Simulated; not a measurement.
# Electrostatic potential of Pd(110)-(1x2) missing row

A slab of Pd(110)-(1x2) missing row between vacuum on both sides (PBE, 8 × 22 k-points in the plane). The curve is the electrostatic potential energy of an electron, averaged over planes parallel to the surface; zero is the Fermi level.

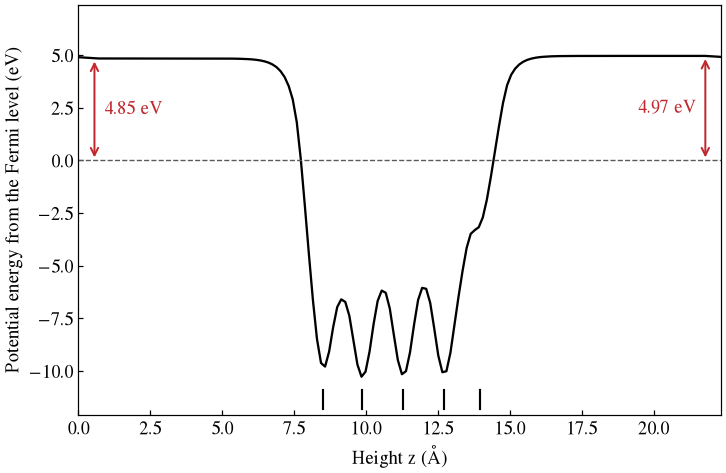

Away from the slab the potential is flat, and its height above the Fermi level is the work function: 4.97 eV on the upper face and 4.85 eV on the lower one. The difference of 0.12 eV is the step that the slab's dipole makes between its two sides. The ticks at the foot mark the five atomic layers, 5.5 Å from the first to the last. Rows are missing on the upper face alone. Near the atoms the curve depends on how their cores are smoothed; only its flat parts count here. With so few layers the work function can still change by about a tenth of an eV as the slab grows.

Values given without a source come from calculations.

Measured cost: 2.8 min on 4 threads of Arm Neoverse V1, shared host (SCF and DOS, PBE, Pd, 9 atoms, k-mesh 8×22×1, cutoff 420 eV).
